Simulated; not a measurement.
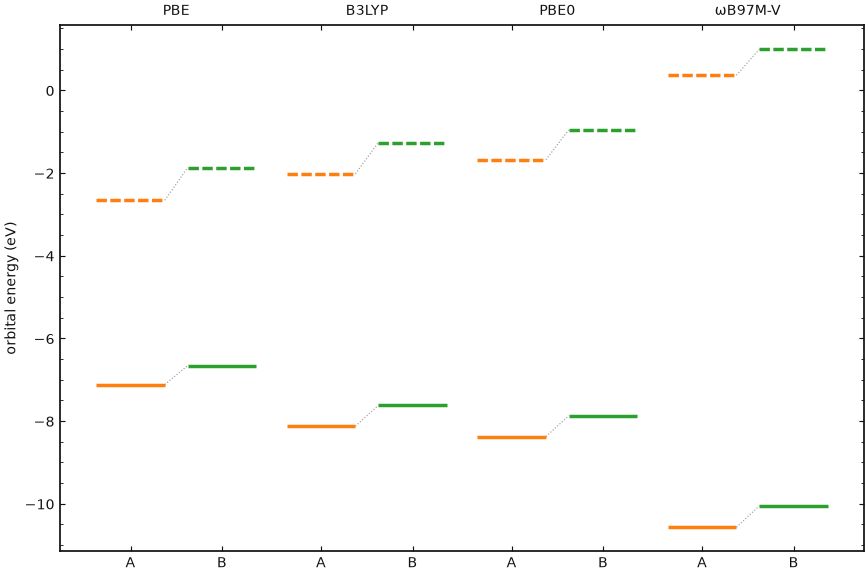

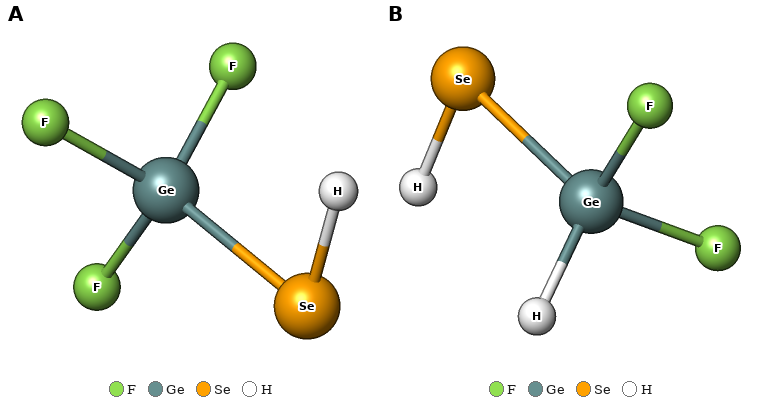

One change: A, GeHSeF₃ (SMILES [F][Ge]([F])([F])[SeH]), becomes B, GeH₂SeF₂ (SMILES [F][GeH]([F])[SeH]). F on Ge is replaced by H. HOMO (solid) and LUMO (dashed) computed in def2-TZVPP at PBE0-D4/def2-TZVP geometries, both minima by their frequencies, gas phase. Empty levels above zero depend strongly on the basis.

Q: What does the change do to HOMO and LUMO?

A: PBE: the HOMO rises by 0.46 eV, the LUMO rises by 0.79 eV, and the separation goes from 4.46 to 4.79 eV. B3LYP: the HOMO rises by 0.50 eV, the LUMO rises by 0.75 eV, and the separation goes from 6.10 to 6.36 eV. PBE0: the HOMO rises by 0.50 eV, the LUMO rises by 0.72 eV, and the separation goes from 6.69 to 6.92 eV. ωB97M-V: the HOMO rises by 0.52 eV, the LUMO rises by 0.63 eV, and the separation goes from 10.94 to 11.04 eV.

Q: Do the functionals agree on the effect?

A: They agree on the direction for both levels; the HOMO shift lies between 0.46 and 0.52 eV and the LUMO shift between 0.63 and 0.79 eV, while the separations themselves differ by up to 6.5 eV between functionals.
